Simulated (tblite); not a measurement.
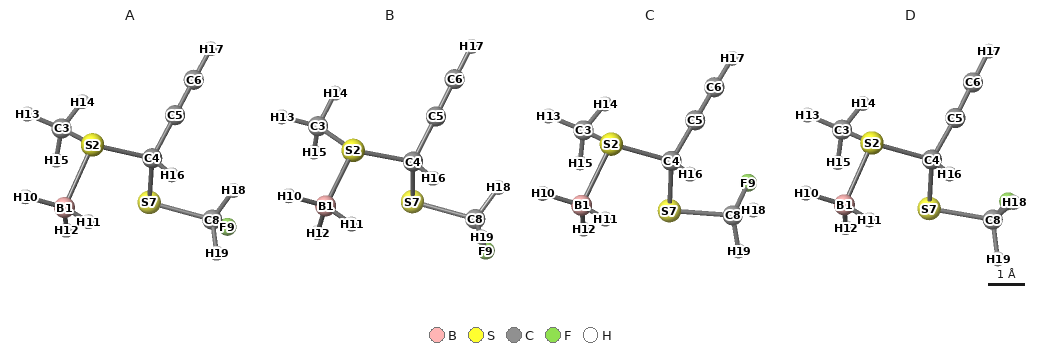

4 geometries from one relaxation of C₅H₁₀BFS₂, in shuffled order. Style: ball-and-stick. Shown at a tilt.

Theory: GFN2-xTB geometry optimisation, gas phase in tblite 0.8.0. 

Put them in the order of the run, from the start to the converged end.

Answer. B, A, D, C. They are steps 0, 91, 107, 159, at +0.676 eV, +0.122 eV, +0.084 eV relative to the last. The energy falls by 0.676 eV in 159 geometry steps. The largest move after the best rigid fit is that of F9, 1.90 Å. By element the largest moves are F 1.90 Å, H 1.49 Å, S 0.51 Å, C 0.34 Å, B 0.15 Å. Some distances before and after: B1–S2 1.862 → 1.970 Å, S2–C4 1.788 → 1.848 Å, S2–C3 1.760 → 1.815 Å, C3–H13 1.124 → 1.085 Å. Among the angles between lasting bonds that change: C3–S2–C4 111.7° → 99.4°, B1–S2–C3 110.8° → 102.9°, S2–B1–H10 108.9° → 102.2°. Groups turn about S7–C8 by about 100°, C4–S7 by about 20°. Cost: 1.2 s on 1 thread of Arm Neoverse V2, with other jobs on the host.
